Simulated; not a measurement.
**Re⁴⁺ in [Xe] 4f14 5d1 5f2: an all-electron calculation**

Wanted: eigenvalues, radial structure and energy terms of the rhenium ion Re4+.

Method: scalar-relativistic Kohn-Sham, SCAN, spin-polarised, spherical densities, finite nucleus; open shells are filled with parallel spins first. Code: a radial shooting solver on a logarithmic mesh, Libxc functionals.

## Step 1: The system

```
element            : rhenium (Z = 75)
charge             : +4
electrons          : 71
configuration      : [Xe] 4f14 5d1 5f2
nuclear rms radius : 5.3698 fm
```

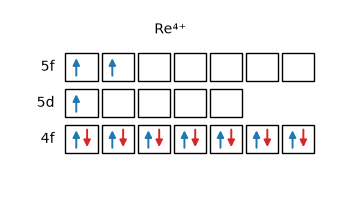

Outer shells as boxes.

In the logs a row gives level, spin channel, occupation and eigenvalue; Etot, Ekin, Encl (electron-nucleus), Eh (Hartree) and Exc are energies, all in hartree; err is the last residual, it the number of iterations.

## Step 2: The calculation

Input:

```text
Z 75
configuration [Xe] 4f14 5d1 5f2 6s0 6p0
relativity scalar-relativistic
functional scan,scan
spin polarised
nucleus finite rms 5.3698 fm
c 137.035999084
```

The log of the run:

```text
1s      1   1.0000       -2638.11205278
2s      1   1.0000        -460.15912338
2p      1   3.0000        -401.74592929
3s      1   1.0000        -108.59093720
3p      1   3.0000         -91.25919353
3d      1   5.0000         -71.57671528
4s      1   1.0000         -24.53983707
4p      1   3.0000         -18.82900704
4d      1   5.0000         -11.63792314
4f      1   7.0000          -3.68365884
5s      1   1.0000          -5.23299321
5p      1   3.0000          -3.76282994
5d      1   1.0000          -2.02657607
5f      1   2.0000          -0.79812090
6s      1   0.0000          -1.67355363
6p      1   0.0000          -1.29108792
1s      2   1.0000       -2638.11206070
2s      2   1.0000        -460.15712281
2p      2   3.0000        -401.74402597
3s      2   1.0000        -108.58918533
3p      2   3.0000         -91.25718186
3d      2   5.0000         -71.57401304
4s      2   1.0000         -24.53457993
4p      2   3.0000         -18.82357558
4d      2   5.0000         -11.63089211
4f      2   7.0000          -3.67058491
5s      2   1.0000          -5.22614921
5p      2   3.0000          -3.74153367
5d      2   0.0000          -1.94130703
5f      2   0.0000          -0.65733634
6s      2   0.0000          -1.51078594
6p      2   0.0000          -1.13860086
Etot -16686.32048530765
Ekin 18434.54969918177
Encl -41153.174928109525
Eh 6362.0458569998555
Exc -329.74111337975137
err 5.158507020666636e-06
it 12
```

## Step 3: Shells

From the orbitals of this run (lengths in bohr):

| level | occupation | energy (eV) | <r> | outermost maximum (interpolated) | 90 % within | nodes |
| --- | --- | --- | --- | --- | --- | --- |
| 1s down | 1 | -71787 | 0.01804 | 0.0112 | 0.0329 | 0 |
| 1s up | 1 | -71787 | 0.01804 | 0.0112 | 0.0329 | 0 |
| 2s up | 1 | -12521.6 | 0.07618 | 0.0645 | 0.118 | 1 |
| 2s down | 1 | -12521.5 | 0.07618 | 0.0645 | 0.118 | 1 |
| 2p up | 3 | -10932.1 | 0.06834 | 0.0530 | 0.111 | 0 |
| 2p down | 3 | -10932.0 | 0.06834 | 0.0530 | 0.111 | 0 |
| 3s up | 1 | -2954.9 | 0.1972 | 0.182 | 0.289 | 2 |
| 3s down | 1 | -2954.9 | 0.1972 | 0.182 | 0.289 | 2 |
| 3p up | 3 | -2483.3 | 0.1978 | 0.180 | 0.296 | 1 |
| 3p down | 3 | -2483.2 | 0.1978 | 0.180 | 0.296 | 1 |
| 3d up | 5 | -1947.7 | 0.1793 | 0.147 | 0.278 | 0 |
| 3d down | 5 | -1947.6 | 0.1793 | 0.147 | 0.278 | 0 |
| 4s up | 1 | -667.76 | 0.4404 | 0.413 | 0.631 | 3 |
| 4s down | 1 | -667.62 | 0.4404 | 0.413 | 0.631 | 3 |
| 4p up | 3 | -512.36 | 0.4681 | 0.433 | 0.680 | 2 |
| 4p down | 3 | -512.22 | 0.4681 | 0.433 | 0.679 | 2 |
| 4d up | 5 | -316.68 | 0.4998 | 0.443 | 0.748 | 1 |
| 4d down | 5 | -316.49 | 0.4996 | 0.443 | 0.748 | 1 |
| 5s up | 1 | -142.40 | 1.020 | 0.930 | 1.46 | 4 |
| 5s down | 1 | -142.21 | 1.019 | 0.931 | 1.45 | 4 |
| 5p up | 3 | -102.39 | 1.167 | 1.05 | 1.68 | 3 |
| 5p down | 3 | -101.81 | 1.157 | 1.05 | 1.66 | 3 |
| 4f up | 7 | -100.24 | 0.5761 | 0.417 | 0.944 | 0 |
| 4f down | 7 | -99.882 | 0.5738 | 0.417 | 0.939 | 0 |
| 5d up | 1 | -55.146 | 1.520 | 1.32 | 2.25 | 2 |
| 5d down | 0 | -52.826 | 1.482 | 1.27 | 2.19 | 2 |
| 6s up | 0 | -45.540 | 2.271 | 2.13 | 3.21 | 5 |
| 6s down | 0 | -41.111 | 2.289 | 2.12 | 3.25 | 5 |
| 6p up | 0 | -35.132 | 2.673 | 2.50 | 3.78 | 4 |
| 5f up | 2 | -21.718 | 2.885 | 2.50 | 4.31 | 1 |

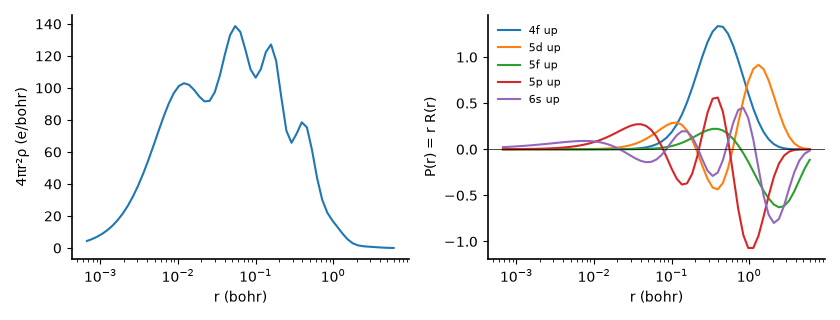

Radial density (left) and radial functions of outer levels (right).

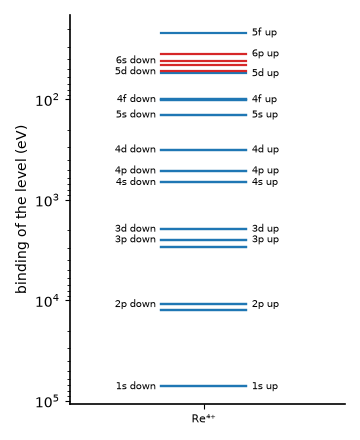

Level scheme on a logarithmic scale; filled levels blue, empty ones red.

Slater integrals of the outer shells (eV):

| integral | shells | value |
| --- | --- | --- |
| F0 | 5f, 5f | 8.500 |
| F2 | 5f, 5f | 4.484 |
| F4 | 5f, 5f | 2.954 |
| F6 | 5f, 5f | 2.171 |
| F0 | 5f, 5d | 10.393 |
| F2 | 5f, 5d | 4.024 |
| F4 | 5f, 5d | 2.309 |
| G1 | 5f, 5d | 3.803 |
| G3 | 5f, 5d | 2.326 |
| G5 | 5f, 5d | 1.645 |

X-ray form factor f at sin θ/λ (1/Å): 0.05: 70.21, 0.15: 65.47, 0.25: 59.42, 0.4: 50.12, 0.6: 39.68, 1: 26.11, 1.5: 17.71.

## Step 4: Summary of results

```
                        quantity                   value
                    total energy     -16686.3205 hartree
exchange-correlation share of it                  1.98 %
                            −T/E                  1.1048
          highest occupied level       5f up, -21.718 eV
    most extended occupied level  5f up, <r> = 2.88 bohr
 radius at density 0.001 e/bohr³               4.37 bohr
    maxima of the radial density                       4
```

What this shows: The radial density shows 4 maxima for 5 occupied principal shells; where shells overlap, one shows as a shoulder or not at all. −T/E is 1.105: with relativity the kinetic term as defined here no longer equals −E. This is not the tabulated ground configuration, so its levels and sizes aren't those of the ground state, and no measured value stands beside it.

Run time: the run behind this needed 0.28 s of wall time on one thread (processor not recorded).
